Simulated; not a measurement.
# ZrBiP3: what a guessed cell relaxes into

Where does this trial cell of ZrBiP3 go when cell and atoms are let free?

Program: an electronic-structure code. Level of theory: DFT PBE, scalar-relativistic, plane waves, PAW. These are calculated values, not measurements.

2 further runs of the same task are left out: 1 that didn't finish, 1 set aside as unsound or not needed.

## Step 1: The starting structure

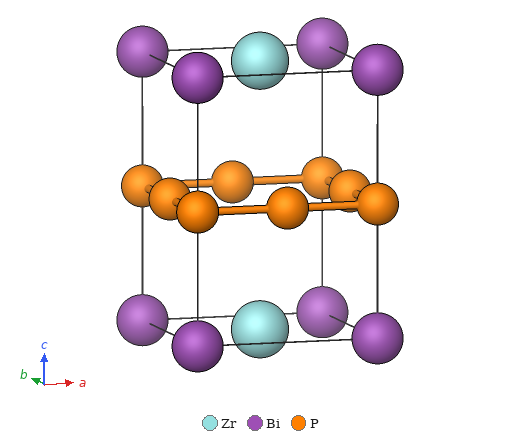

Start, viewed slightly off an axis; zirconium light teal, bismuth purple, phosphorus orange. Atoms on the faces are drawn again on the opposite ones.

Coordinates:

```cif
data_structure
_symmetry_space_group_name_H-M 'P4/mmm'
_symmetry_Int_Tables_number 123
_cell_length_a 4.3695
_cell_length_b 4.3695
_cell_length_c 6.3023
_cell_angle_alpha 90.000
_cell_angle_beta 90.000
_cell_angle_gamma 90.000
_cell_volume 120.33
loop_
_atom_site_label
_atom_site_type_symbol
_atom_site_symmetry_multiplicity
_atom_site_Wyckoff_symbol
_atom_site_fract_x
_atom_site_fract_y
_atom_site_fract_z
_atom_site_occupancy
Zr1 Zr 1 c 0.50000 0.50000 0.00000 1
Bi1 Bi 1 a 0.00000 0.00000 0.00000 1
P1 P 2 e 0.00000 0.50000 0.50000 1
P2 P 1 b 0.00000 0.00000 0.50000 1
```

The cell is invented: random cell by space group and Wyckoff sites (P4/mmm, No. 123). Lengths come from tabulated atomic sizes and are only a guess.

## Step 2: Probe: one point on a coarse mesh

input.yaml

```yaml
crystal:
  lattice:
    - [4.36950181, 0.0, 0.0]
    - [0.0, 4.36950181, 0.0]
    - [0.0, 0.0, 6.30228562]
  atoms:
    - { symbol: Zr, position: [0.5, 0.5, 0.0] }
    - { symbol: Bi, position: [0.0, 0.0, 0.0] }
    - { symbol: P, position: [0.0, 0.5, 0.5] }
    - { symbol: P, position: [0.5, 0.0, 0.5] }
    - { symbol: P, position: [0.0, 0.0, 0.5] }
basis:
  ecutwfc: 420
kpoints:
  mp_grid: { grid: [4, 4, 4] }
hamiltonian:
  xc: pbe
scf:
  occupations: { method: gaussian, width: 0.1 }
  lower_state_search: "off"
output:
  forces: true
  stress: true
  eigenvalues: true
```

Run with:

```sh
$ dft run input.yaml --threads 1 --pin off --max-ram 2048MiB --backend cpu --events-out ev --progress --plain --runs-dir out
```

Log, cut to the lines that bear on the results:

```text
Warning: RAYON_NUM_THREADS=1 ignored (pool sized by the plan → 1); use --threads N
[...]
Pseudopotentials: kind: paw
Pseudopotential: Zr, paw, valence charge 12, recommended cutoff 420 eV (normal), Zr.paw
Pseudopotential: Bi, paw, valence charge 15, recommended cutoff 420 eV (normal), Bi.paw
Pseudopotential: P, paw, valence charge 5, recommended cutoff 420 eV (normal), P.paw
Functional definition: PBE
[...]
Crystal: 5 atoms, lattice volume = 120.327 Å³
Basis set: ecut = 420 eV, 2381 PW (Γ), exchange–correlation on 60×60×90 points (8 copies of the dense FFT grid, shifted against one another)
Bands: 26, of which v1, the nominal top of the filled ones, is band 21 counted from 1 (20 counted from 0)
Symmetry: 16 space group operations
[...]
SCF converged after 8 iterations
Free energy (F): -18844.076522 eV
[...]
E sigma→0 (E₀):  -18844.066869 eV
Entropy (-TS):   -0.019306 eV (-3.861 meV/atom)
Fermi energy:    9.039703 eV
[...]
--- Forces (eV/Å), atoms counted from 1 ---
  atom   1  Zr     0.00000000     0.00000000     0.00000000
  atom   2  Bi    -0.00000000    -0.00000000     0.00000000
  atom   3  P      0.00000000     0.00000000     0.00000000
  atom   4  P      0.00000000    -0.00000000     0.00000000
  atom   5  P     -0.00000000    -0.00000000     0.00000000
[...]
--- Stress (GPa, compression-positive) ---
        0.105136       0.000000       0.000000
        0.000000       0.105136       0.000000
        0.000000       0.000000      -9.403716
  P = ⅓ Tr σ = -3.0645 GPa (-30.645 kbar)
--- Band table (eV; the first three rows and the last of 18) ---
[... band rows left out ...]
[...]
```

It took 3.1 s on 1 thread of Arm Neoverse V2, shared host; peak memory 0.38 GiB.

Read-out: pressure -3.1 GPa, largest force 0.00 eV/Å, gap on this mesh none (metal). A guess like this is first relaxed loosely on the coarse mesh.

[end of part 1 of 4]
